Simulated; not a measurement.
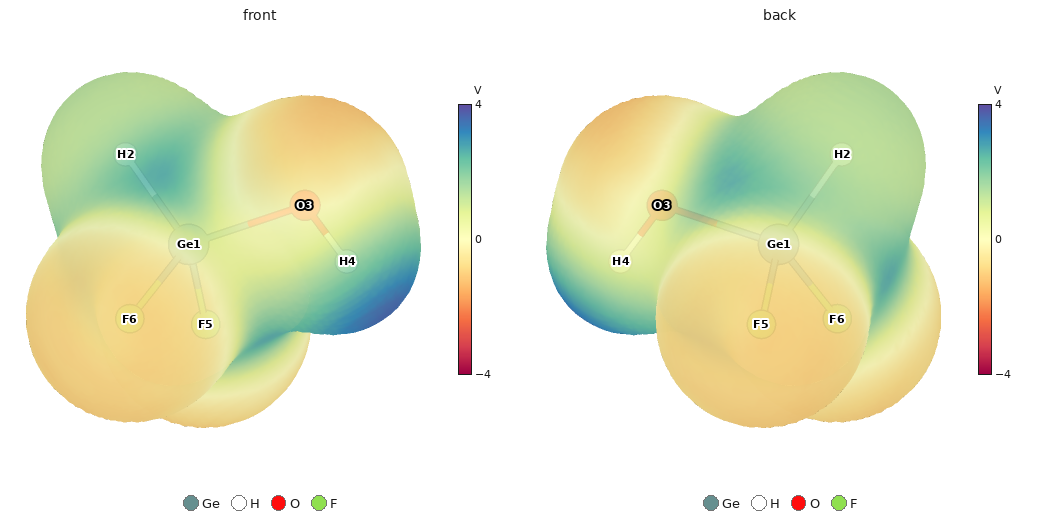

Figure 1: F₂GeH₂O. The electrostatic potential painted on the density surface at 0.004 e/bohr³, seen from the front and from behind; red is negative and blue positive.

The calculation used RKS PBE/def2-SVP.

The calculation's input:

```
crystal:
  periodic: [false, false, false]
  atoms:
    - { symbol: Ge, position_ang: [0.0, 0.0, 0.0] }
    - { symbol: H, position_ang: [0.0, 0.0, 1.55] }
    - { symbol: O, position_ang: [1.6691, 0.0, -0.5894] }
    - { symbol: H, position_ang: [1.9855, -0.9521, -0.7061] }
    - { symbol: F, position_ang: [-0.7913, 1.3709, -0.5594] }
    - { symbol: F, position_ang: [-0.7913, -1.3709, -0.5594] }
basis:
  gaussian: { orbitals: def2-SVP }
hamiltonian:
  xc: pbe
relax:
  f_tol: 0.02
  max_steps: 40
output:
  orbitals: {}
```

Launched as:

```sh
dft run input.yaml --threads 1 --pin off --max-ram 2048MiB --backend cpu --events-out ev --progress --plain --runs-dir out
```

The fields are those of the run's last geometry, not of the input's.

Where is the surface potential most negative and most positive?

The most negative region (about −1.2 V) lies over O3, the most positive (about +3.5 V) over H4. O3 is a likely acceptor of a hydrogen bond.

The PBE/def2-SVP relaxation behind this (6 atoms in its input) needed 24 s (wall time) on one thread of AMD EPYC 7B13 (Zen 3), with a peak memory of 0.14 GiB. The host was shared with other jobs. The program was a development build.
